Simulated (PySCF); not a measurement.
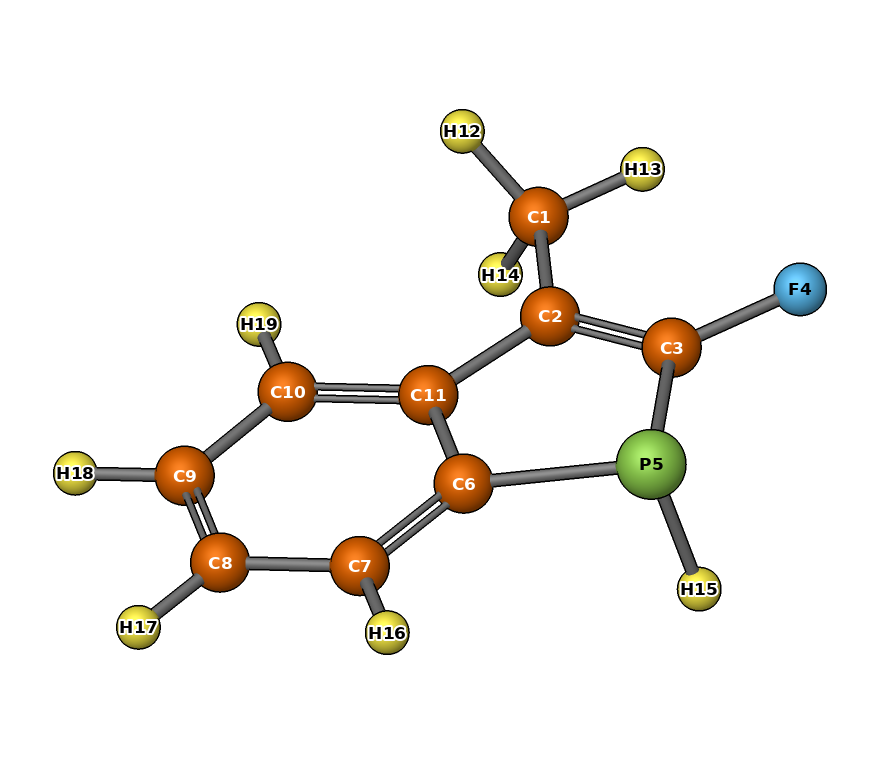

The questions are on isotropic NMR shieldings of the C atoms. The computed structure is the end point of a GFN2-xTB optimisation. No frequency run is at hand to confirm it as a minimum. Method: GIAO PBE0/pcSseg-1 NMR shielding, non-relativistic, gas phase (PySCF 2.14.0).

### Which C atom is the most shielded (lowest chemical shift)?

C1 (175.3 ppm).

### Which C atom is the least shielded (highest chemical shift)?

C3 (8.3 ppm).

### How wide is the range of C shifts?

167.0 ppm.

List the isotropic NMR shieldings of the C atoms.

```tsv
atom	σ (ppm)
C1	175.3
C2	53.6
C3	8.3
C6	48.3
C7	51.3
C8	56.4
C9	53.2
C10	60.9
C11	35.7
```

The geometry is semi-empirical. Around P such bond lengths and angles can be off by a tenth of an ångström or more and by several degrees, and values that hang on the shape move with them.

The PBE0/pcSseg-1 NMR shielding run behind this (19 atoms in its input) took 84 s on one thread of Arm Neoverse N1, with a peak memory of 1.1 GiB. The host was shared, so the time is rough.
